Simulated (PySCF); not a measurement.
# C5H9FSe: runs on many settings, part 2 of 2

PySCF 2.14.0. Atoms count from 0.

**5. Indirect couplings: OPBE/ANO-RCC-VDZP**

Job settings and geometry (Å):

```
{"job": {"kind": "j", "xc": "OPBE", "basis": "ANO-RCC-VDZP", "scf": {"aux": "def2-universal-jkfit"}}, "charge": 0, "multiplicity": 1}
C     -0.766523     1.444913     0.019850
C     -0.752142    -0.023150    -0.372587
C     -1.247933    -0.991770     0.704255
Se     0.034077    -2.413266     0.182858
C      0.620030    -0.663260    -0.637641
C      1.831343    -0.075047     0.042590
F      0.874273    -0.792940    -1.976979
H     -1.792377     1.765788     0.188141
H     -0.202335     1.610422     0.934542
H     -0.340865     2.055768    -0.772898
H     -1.342854    -0.159464    -1.283814
H     -1.026230    -0.651494     1.715548
H     -2.290475    -1.293116     0.631882
H      2.036912     0.916093    -0.358631
H      2.694122    -0.712570    -0.142506
H      1.663378    -0.007961     1.113979
```

Level: OPBE/ANO-RCC-VDZP indirect spin-spin coupling, non-relativistic, gas phase.

ANO-RCC is contracted for a relativistic Hamiltonian, so without one its core functions misfit and properties at heavier nuclei are off.

The program printed:

```text
final grid: 129072 points
cycle   1  E = -2679.3180421395  dE =  5.337e-01  |g| = 6.350e-01  |ddm| = 5.453e+00
cycle   2  E = -2679.1633654951  dE =  1.547e-01  |g| = 1.077e+00  |ddm| = 1.645e+00
cycle   3  E = -2679.4039865711  dE = -2.406e-01  |g| = 1.571e-01  |ddm| = 1.113e+00
cycle   4  E = -2679.4097712496  dE = -5.785e-03  |g| = 4.656e-02  |ddm| = 2.367e-01
cycle   5  E = -2679.4101978746  dE = -4.266e-04  |g| = 1.441e-02  |ddm| = 5.854e-02
cycle   6  E = -2679.4102431199  dE = -4.525e-05  |g| = 6.452e-03  |ddm| = 2.624e-02
cycle   7  E = -2679.4102541325  dE = -1.101e-05  |g| = 1.947e-03  |ddm| = 1.068e-02
cycle   8  E = -2679.4102551142  dE = -9.817e-07  |g| = 4.439e-04  |ddm| = 3.010e-03
cycle   9  E = -2679.4102551616  dE = -4.737e-08  |g| = 1.833e-04  |ddm| = 7.372e-04
cycle  10  E = -2679.4102551702  dE = -8.568e-09  |g| = 4.374e-05  |ddm| = 2.583e-04
cycle  11  E = -2679.4102551706  dE = -4.466e-10  |g| = 2.073e-05  |ddm| = 7.478e-05
converged SCF energy = -2679.4102551706

Indirect spin-spin couplings (Hz)
  i      j    bonds     total        FC       PSO       DSO        SD
  0 C    1 C    1     60.984    61.394    -0.683     0.273         -
  0 C    2 C    2     -1.037    -0.985    -0.107     0.055         -
  0 C    4 C    2     -1.201    -1.260    -0.029     0.089         -
  0 C    5 C    3      1.283     1.247    -0.012     0.048         -
  0 C    6 F    3     -0.278    -0.576     0.501    -0.078    -0.125
  0 C    7 H    1     79.630    77.807     1.082     0.740         -
  0 C    8 H    1     89.391    87.626     0.956     0.809         -
  0 C    9 H    1     82.628    80.835     1.028     0.765         -
  0 C   10 H    2     -1.664    -1.726     0.061     0.001         -
  0 C   11 H    3      5.642     5.460    -0.033     0.215         -
  0 C   12 H    3      0.636     0.611     0.147    -0.122         -
  0 C   14 H    4      1.135     1.160     0.254    -0.278         -
  0 C   15 H    4      0.499     0.392    -0.089     0.197         -
  1 C    2 C    1     64.279    63.931    -0.009     0.356         -
  1 C    4 C    1     69.078    69.091    -0.452     0.439         -
  1 C    5 C    2      0.233     0.232    -0.058     0.059         -
  1 C    6 F    2     27.503    24.806     0.622     0.226     1.848
  1 C    7 H    2     -3.479    -3.630     0.073     0.078         -
  1 C    8 H    2     -6.341    -6.491     0.049     0.101         -
  1 C    9 H    2     -3.940    -4.074     0.048     0.085         -
  1 C   10 H    1     90.446    88.654     0.352     1.441         -
  1 C   11 H    2     -3.411    -3.773     0.194     0.168         -
  1 C   12 H    2     -2.060    -2.342     0.187     0.094         -
  1 C   13 H    3      2.351     2.253    -0.026     0.124         -
  1 C   14 H    3      7.759     7.813     0.268    -0.322         -
  1 C   15 H    3      0.630     0.499    -0.098     0.230         -
  2 C    4 C    2     -3.545    -3.607    -0.106     0.167         -
  2 C    5 C    3     -0.326    -0.356     0.026     0.003         -
  2 C    6 F    3     10.737    12.087    -1.127    -0.237     0.014
  2 C    7 H    3      3.195     2.995     0.027     0.174         -
  2 C    8 H    3      3.586     3.369    -0.005     0.221         -
  2 C    9 H    3     15.296    15.308     0.281    -0.293         -
  2 C   10 H    2     -5.240    -5.608     0.144     0.224         -
  2 C   11 H    1    110.386   108.787     0.301     1.297         -
  2 C   12 H    1    110.835   109.323     0.287     1.225         -
  2 C   13 H    4     -0.680    -0.671     0.194    -0.203         -
  2 C   14 H    4     -0.360    -0.253     0.220    -0.328         -
  2 C   15 H    4      0.367     0.205    -0.114     0.275         -
  4 C    5 C    1     78.920    80.096    -1.547     0.370         -
  4 C    6 F    1   -229.377  -225.704   -13.150     1.371     8.106
  4 C    7 H    3     14.335    14.293     0.247    -0.204         -
  4 C    8 H    3      2.155     1.933    -0.071     0.293         -
  4 C    9 H    3      3.566     3.401    -0.116     0.281         -
  4 C   10 H    2     -8.649    -9.124     0.025     0.450         -
  4 C   11 H    3      0.071    -0.083     0.008     0.146         -
  4 C   12 H    3     10.199    10.352     0.106    -0.258         -
  4 C   13 H    2     -7.207    -7.411    -0.090     0.293         -
  4 C   14 H    2     -8.784    -8.902    -0.209     0.327         -
  4 C   15 H    2     -2.431    -2.656    -0.152     0.377         -
  5 C    6 F    2     30.413    33.402    -3.436     0.108     0.339
  5 C    7 H    4      0.438     0.460     0.238    -0.259         -
  5 C    8 H    4      0.289     0.099    -0.172     0.362         -
  5 C   10 H    3      2.604     2.667     0.270    -0.333         -
  5 C   13 H    1     83.976    82.133     0.927     0.915         -
  5 C   14 H    1     85.373    83.556     0.887     0.930         -
  5 C   15 H    1     88.951    87.112     0.870     0.969         -
  6 F    7 H    4      0.370     0.250     1.140    -1.016    -0.004
  6 F    8 H    4      0.499     0.374     1.020    -0.869    -0.027
  6 F    9 H    4      1.180     0.510     0.475     0.395    -0.200
  6 F   10 H    3     32.148    31.343     0.257     1.332    -0.784
  6 F   11 H    4      7.364     8.745     0.137    -1.657     0.139
  6 F   12 H    4     -0.692     0.197     0.578    -1.234    -0.233
  6 F   13 H    3      6.917     5.569     1.416     0.250    -0.318
  6 F   14 H    3      9.213     8.456     0.778     0.409    -0.430
  6 F   15 H    3     53.674    55.448    -0.096    -1.692     0.014
  7 H    8 H    2    -20.583   -20.412     2.099    -2.270         -
  7 H    9 H    2    -21.660   -21.428     2.165    -2.397         -
  7 H   10 H    3      3.772     3.444     0.195     0.134         -
  7 H   12 H    4      0.175    -0.176    -0.080     0.431         -
  7 H   13 H    5     -0.343    -0.216     0.797    -0.924         -
  7 H   14 H    5     -0.688    -0.363     1.179    -1.505         -
  7 H   15 H    5     -0.189    -0.136     0.680    -0.733         -
  8 H    9 H    2    -19.618   -19.446     2.064    -2.236         -
  8 H   10 H    3     11.603    12.068     1.903    -2.368         -
  8 H   11 H    4      0.379    -0.507    -1.134     2.020         -
  8 H   12 H    4     -0.318    -0.274     0.868    -0.911         -
  8 H   13 H    5      0.268    -0.277    -0.934     1.479         -
  8 H   14 H    5     -0.406    -0.346     0.766    -0.826         -
  8 H   15 H    5      0.412    -0.451    -1.642     2.505         -
  9 H   10 H    3      2.906     2.583     0.180     0.143         -
  9 H   11 H    4     -0.420    -0.305     1.124    -1.239         -
  9 H   12 H    4     -0.429    -0.220     1.164    -1.373         -
  9 H   13 H    5      0.485    -0.108    -1.260     1.853         -
  9 H   14 H    5     -0.226    -0.112     0.793    -0.907         -
 10 H   11 H    3      8.953     9.255     1.780    -2.083         -
 10 H   12 H    3      9.368     8.550    -0.118     0.935         -
 10 H   13 H    4     -0.489    -0.400     0.786    -0.875         -
 10 H   14 H    4      0.551     0.981     1.324    -1.754         -
 10 H   15 H    4     -0.218     0.110     1.260    -1.588         -
 11 H   12 H    2    -15.096   -15.651     2.042    -1.487         -
 11 H   14 H    5     -0.269    -0.029     0.599    -0.838         -
 11 H   15 H    5      0.920     0.038    -1.256     2.137         -
 12 H   13 H    5     -0.658    -0.233     1.084    -1.508         -
 12 H   14 H    5     -1.014    -0.215     1.080    -1.880         -
 12 H   15 H    5     -0.547    -0.178     0.780    -1.149         -
 13 H   14 H    2    -20.584   -20.634     2.026    -1.975         -
 13 H   15 H    2    -19.927   -19.987     2.019    -1.959         -
 14 H   15 H    2    -21.311   -21.523     2.046    -1.833         -
```

It took 42 s on 1 thread of AMD EPYC 9R45, shared host; peak memory 0.61 GiB.

The basis is not made for couplings: without tight functions at the nuclei these values are rough.

A choice of the couplings up to four bonds, sorted by the number of bonds, with means over like pairs; isotopes 13C, 19F, 1H:

```
   pair  bonds  J (Hz)  Fermi contact (Hz)  dihedral (°)
  C4–F6      1  -229.4              -225.7             –
 C2–H12      1   110.8               109.3             –
 C2–H11      1   110.4               108.8             –
 C1–H10      1    90.4                88.7             –
 C5–H13      1    86.1                84.3             –
  C0–H7      1    83.9                82.1             –
  C4–C5      1    78.9                80.1             –
  C1–C4      1    69.1                69.1             –
  C1–C2      1    64.3                63.9             –
  C5–F6      2    30.4                33.4             –
  C1–F6      2    27.5                24.8             –
  H7–H8      2   -20.6               -20.4             –
H13–H14      2   -20.6               -20.7             –
H11–H12      2   -15.1               -15.7             –
 C4–H10      2    -8.6                -9.1             –
 C4–H13      2    -6.1                -6.3             –
 C2–H10      2    -5.2                -5.6             –
  C1–H7      2    -4.6                -4.7             –
 F6–H10      3    32.1                31.3            20
 F6–H13      3    23.3                23.2             –
  C2–F6      3    10.7                12.1             –
 C4–H12      3    10.2                10.4             –
H10–H12      3     9.4                 8.6           -27
H10–H11      3     9.0                 9.3          -156
  C2–H7      3     7.4                 7.2             –
  C4–H7      3     6.7                 6.5             –
 H7–H10      3     6.1                 6.0             –
 F6–H11      4     7.4                 8.7             –
```

The spin-dipole term was solved for some atoms only; pairs without it lack that part.

The response was solved for the nuclei of C, F, H alone, so couplings that need other nuclei can be missing.

Shifts (KT2/pcSseg-1, unscaled) and these couplings together give the proton spectrum at 600 MHz below.

¹H NMR δ 3.96 (dtq, J = 32.1, 9.2, 6.1 Hz, 1H), 2.89 (dd, J = 15.1, 9.4 Hz, 1H), 2.56 (ddd, J = 15.1, 9.0, 7.4 Hz, 1H), 1.96 (d, J = 23.3 Hz, 3H), 1.09 (d, J = 6.1 Hz, 3H).

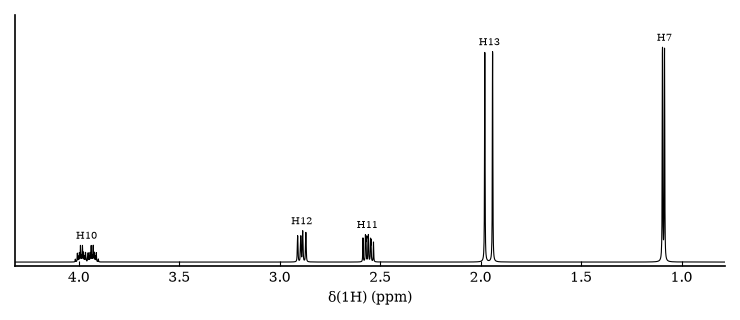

Simulated proton spectrum at 600 MHz, by exact diagonalisation of each spin system; lines 1.2 Hz wide, exchangeable protons uncoupled.

**6. Indirect couplings: PBE0/pcSseg-1**

Same as in step 5 but for these lines:

```diff
@@ -1,2 +1,2 @@
-{"job": {"kind": "j", "xc": "OPBE", "basis": "ANO-RCC-VDZP", "scf": {"aux": "def2-universal-jkfit"}}, "charge": 0, "multiplicity": 1}
+{"job": {"kind": "j", "xc": "PBE0", "basis": "pcSseg-1", "scf": {"aux": "def2-qzvpp-jkfit", "level_shift": 0.3}}, "charge": 0, "multiplicity": 1}
 C     -0.766523     1.444913     0.019850
```

With the program's defaults for keys left out, this is: PBE0/pcSseg-1 indirect spin-spin coupling, non-relativistic, gas phase.

The program printed:

```text
final grid: 129072 points
cycle   1  E = -2696.3051095130  dE = -2.019e-01  |g| = 8.910e-01  |ddm| = 3.536e+00
cycle   2  E = -2696.3521707409  dE = -4.706e-02  |g| = 6.962e-01  |ddm| = 9.235e-01
cycle   3  E = -2696.4246579144  dE = -7.249e-02  |g| = 1.057e-01  |ddm| = 3.520e-01
cycle   4  E = -2696.4272994385  dE = -2.642e-03  |g| = 3.888e-02  |ddm| = 1.263e-01
cycle   5  E = -2696.4275891620  dE = -2.897e-04  |g| = 7.777e-03  |ddm| = 3.982e-02
cycle   6  E = -2696.4276149648  dE = -2.580e-05  |g| = 3.035e-03  |ddm| = 1.639e-02
cycle   7  E = -2696.4276207485  dE = -5.784e-06  |g| = 1.347e-03  |ddm| = 7.903e-03
cycle   8  E = -2696.4276222169  dE = -1.468e-06  |g| = 6.824e-04  |ddm| = 4.424e-03
cycle   9  E = -2696.4276226169  dE = -4.000e-07  |g| = 3.013e-04  |ddm| = 2.308e-03
cycle  10  E = -2696.4276227131  dE = -9.620e-08  |g| = 1.554e-04  |ddm| = 1.175e-03
cycle  11  E = -2696.4276227387  dE = -2.557e-08  |g| = 7.537e-05  |ddm| = 5.748e-04
cycle  12  E = -2696.4276227452  dE = -6.568e-09  |g| = 3.942e-05  |ddm| = 2.882e-04
cycle  13  E = -2696.4276227470  dE = -1.733e-09  |g| = 1.903e-05  |ddm| = 1.486e-04
cycle  14  E = -2696.4276227474  dE = -4.438e-10  |g| = 1.019e-05  |ddm| = 7.478e-05
level shift removed, Fock matrix diagonalised once more
converged SCF energy = -2696.4276227474

Indirect spin-spin couplings (Hz)
  i      j    bonds     total        FC       PSO       DSO        SD
  0 C    1 C    1     46.726    47.010    -0.553     0.268         -
  0 C    2 C    2     -0.908    -0.803    -0.160     0.054         -
  0 C    4 C    2     -1.286    -1.319    -0.055     0.089         -
  0 C    5 C    3      2.149     2.132    -0.031     0.048         -
  0 C    6 F    3     -0.454    -0.737     0.479    -0.079    -0.118
  0 C    7 H    1    138.956   136.899     1.325     0.733         -
  0 C    8 H    1    139.223   137.157     1.260     0.805         -
  0 C    9 H    1    138.453   136.401     1.294     0.759         -
  0 C   10 H    2     -3.570    -3.584     0.017    -0.003         -
  0 C   11 H    3      4.238     4.112    -0.088     0.214         -
  0 C   12 H    3      0.637     0.624     0.137    -0.123         -
  0 C   13 H    4      0.229     0.125    -0.173     0.276         -
  0 C   14 H    4      0.965     0.965     0.278    -0.278         -
  0 C   15 H    4      0.392     0.324    -0.128     0.196         -
  1 C    2 C    1     48.887    48.406     0.127     0.353         -
  1 C    4 C    1     55.477    55.382    -0.342     0.437         -
  1 C    5 C    2      0.826     0.846    -0.078     0.059         -
  1 C    6 F    2     25.246    22.862     0.076     0.225     2.084
  1 C    7 H    2     -3.585    -3.702     0.042     0.075         -
  1 C    8 H    2     -3.985    -4.111     0.028     0.098         -
  1 C    9 H    2     -3.463    -3.555     0.009     0.083         -
  1 C   10 H    1    155.162   153.273     0.456     1.434         -
  1 C   11 H    2     -2.362    -2.680     0.153     0.165         -
  1 C   12 H    2     -2.698    -2.928     0.137     0.092         -
  1 C   13 H    3      1.967     1.904    -0.060     0.123         -
  1 C   14 H    3      6.620     6.643     0.300    -0.323         -
  1 C   15 H    3      0.360     0.263    -0.133     0.229         -
  2 C    4 C    2     -5.975    -5.986    -0.157     0.167         -
  2 C    5 C    3     -0.053    -0.077     0.021     0.003         -
  2 C    6 F    3     11.393    13.030    -1.452    -0.238     0.053
  2 C    7 H    3      2.411     2.284    -0.049     0.175         -
  2 C    8 H    3      2.588     2.440    -0.074     0.222         -
  2 C    9 H    3     12.059    12.057     0.295    -0.293         -
  2 C   10 H    2     -5.254    -5.530     0.055     0.221         -
  2 C   11 H    1    161.592   159.860     0.438     1.295         -
  2 C   12 H    1    161.724   160.119     0.386     1.219         -
  2 C   13 H    4     -0.648    -0.645     0.200    -0.203         -
  2 C   14 H    4     -0.272    -0.193     0.250    -0.328         -
  2 C   15 H    4      0.164     0.047    -0.158     0.275         -
  4 C    5 C    1     54.601    55.771    -1.537     0.367         -
  4 C    6 F    1   -268.966  -273.608    -6.881     1.351    10.172
  4 C    7 H    3     11.561    11.511     0.253    -0.203         -
  4 C    8 H    3      1.347     1.202    -0.151     0.296         -
  4 C    9 H    3      2.596     2.485    -0.172     0.282         -
  4 C   10 H    2     -6.594    -6.978    -0.063     0.447         -
  4 C   11 H    3      0.136     0.042    -0.055     0.149         -
  4 C   12 H    3      9.515     9.641     0.132    -0.257         -
  4 C   13 H    2     -5.539    -5.685    -0.147     0.293         -
  4 C   14 H    2     -7.571    -7.626    -0.269     0.324         -
  4 C   15 H    2     -0.386    -0.504    -0.263     0.381         -
  5 C    6 F    2     23.243    26.800    -4.092     0.105     0.430
  5 C    7 H    4      0.470     0.469     0.260    -0.259         -
  5 C    8 H    4      0.478     0.334    -0.217     0.362         -
  5 C   10 H    3      2.007     2.042     0.300    -0.335         -
  5 C   12 H    4      0.168     0.270     0.302    -0.404         -
  5 C   13 H    1    137.347   135.251     1.186     0.910         -
  5 C   14 H    1    143.970   141.964     1.080     0.925         -
  5 C   15 H    1    141.058   138.964     1.129     0.965         -
  6 F    7 H    4      0.278     0.159     1.117    -1.017     0.019
  6 F    8 H    4      0.223     0.203     0.927    -0.870    -0.037
  6 F    9 H    4      0.598     0.233     0.194     0.393    -0.221
  6 F   10 H    3     16.787    16.570    -0.381     1.329    -0.731
  6 F   11 H    4      5.366     6.717     0.162    -1.658     0.145
  6 F   12 H    4     -1.083    -0.150     0.527    -1.235    -0.226
  6 F   13 H    3      3.761     2.872     0.933     0.247    -0.291
  6 F   14 H    3      5.353     4.972     0.376     0.405    -0.400
  6 F   15 H    3     38.878    40.486     0.090    -1.694    -0.005
  7 H    8 H    2    -13.426   -13.467     2.313    -2.272         -
  7 H    9 H    2    -14.326   -14.315     2.389    -2.400         -
  7 H   10 H    3      3.089     2.896     0.060     0.133         -
  7 H   14 H    5     -0.297    -0.109     1.315    -1.504         -
  8 H    9 H    2    -12.857   -12.901     2.284    -2.239         -
  8 H   10 H    3     10.566    10.724     2.213    -2.371         -
  8 H   11 H    4      0.335    -0.262    -1.420     2.017         -
  8 H   12 H    4     -0.196    -0.201     0.917    -0.912         -
  8 H   13 H    5      0.230    -0.110    -1.137     1.476         -
  8 H   15 H    5      0.462    -0.142    -1.895     2.499         -
  9 H   10 H    3      2.344     2.149     0.054     0.141         -
  9 H   11 H    4     -0.167    -0.153     1.224    -1.239         -
  9 H   12 H    4     -0.333    -0.246     1.287    -1.374         -
  9 H   13 H    5      0.382    -0.002    -1.465     1.849         -
 10 H   11 H    3      8.050     8.076     2.061    -2.087         -
 10 H   12 H    3      7.269     6.690    -0.353     0.933         -
 10 H   13 H    4     -0.358    -0.322     0.840    -0.876         -
 10 H   14 H    4      0.458     0.711     1.501    -1.754         -
 11 H   12 H    2     -9.099    -9.825     2.219    -1.493         -
 11 H   14 H    5     -0.195    -0.007     0.650    -0.838         -
 11 H   15 H    5      0.671     0.041    -1.502     2.132         -
 12 H   13 H    5     -0.424    -0.147     1.231    -1.508         -
 12 H   14 H    5     -0.699    -0.109     1.289    -1.879         -
 12 H   15 H    5     -0.375    -0.127     0.902    -1.150         -
 13 H   14 H    2    -13.342   -13.562     2.195    -1.975         -
 13 H   15 H    2    -12.951   -13.193     2.201    -1.959         -
 14 H   15 H    2    -13.857   -14.214     2.192    -1.835         -
```

It took 23 s on 1 thread of AMD EPYC 9R45, shared host; peak memory 0.94 GiB.

The basis is not made for couplings: without tight functions at the nuclei these values are rough.

This run: J(C4,F6) -269.0 Hz, J(C2,H12) 161.7 Hz, J(C2,H11) 161.6 Hz (means over like pairs).

**7. Run by run: spin-spin couplings**

Couplings (Hz), each a mean over the pairs like the one named, with basis size and wall time:

```
              run   C4–F6  C2–H12  C2–H11  C1–H10  C5–H13  C0–H7  C4–C5  functions  time
OPBE/ANO-RCC-VDZP  -229.4   110.8   110.4    90.4    86.1   83.9   78.9        156  42 s
    PBE0/pcSseg-1  -269.0   161.7   161.6   155.2   140.8  138.9   54.6        188  23 s
```

**8. Comparing the runs: NMR shifts**

Shifts (ppm) of some atoms, chosen among heavy atoms and hydrogens apart, with basis size and wall time:

```
             run     C4    C1    C2   H10   H11  Se3      F6  functions  time
    KT2/pcSseg-1  117.7  56.6  25.1  3.96  2.56  495  -119.8        188  22 s
LC-wPBE/pcSseg-1  111.6  49.4  20.6  3.57  2.34  567  -101.5        188  26 s
```

**9. Summary of results**

The summary covers parts 1 to 2.

| quantity | value |
| --- | --- |
| ¹³C shifts against TMS (KT2/pcSseg-1) | 117.7, 56.6, 28.4, 25.1, 19.5 ppm |
| ¹H shifts against TMS (KT2/pcSseg-1, means over atoms taken as alike) | 3.96, 2.89, 2.56, 1.96, 1.09 ppm |
| ⁷⁷Se shifts against Me2Se (KT2/pcSseg-1) | 495 ppm |
| ¹⁹F shifts against CFCl3 (KT2/pcSseg-1) | -119.8 ppm |
| largest coupling of the table (OPBE/ANO-RCC-VDZP) | ¹J(C,F) C4–F6, -229.4 Hz |
| range of J(C4,F6), mean over like pairs | -269.0 to -229.4 Hz |
| range of the shift of Se3 | 495 to 567 ppm |
| property runs in this session | 5, of which 0 failed and 1 gave unsound results |

What this shows: Single values in the summary come from the first run of each kind that ended normally (OPBE/ANO-RCC-VDZP; KT2/pcSseg-1), which need not be the best level. At KT2/pcSseg-1: The widest tensor belongs to Se3: span 1577 ppm, with a paramagnetic part of -1788 ppm. Of the pairs tabulated at OPBE/ANO-RCC-VDZP, C4–F6 couples most strongly (-229.4 Hz; Fermi contact -225.7 Hz). Couplings across rotatable bonds belong to this one conformer; where others are populated, the observed values are averages. The coupling C4–F6, as a mean over pairs of its kind, runs from -269.0 Hz (PBE0/pcSseg-1) to -229.4 Hz (OPBE/ANO-RCC-VDZP). Across the 2 runs the shift of Se3 moves most, between 495 (KT2/pcSseg-1) and 567 ppm (LC-wPBE/pcSseg-1). Most of that comes from the computed reference, not from the atom's own shielding. Spin-orbit coupling is left out, which matters for shieldings and couplings at and beside the heavy atoms. Couplings from bases without tight functions are rough.
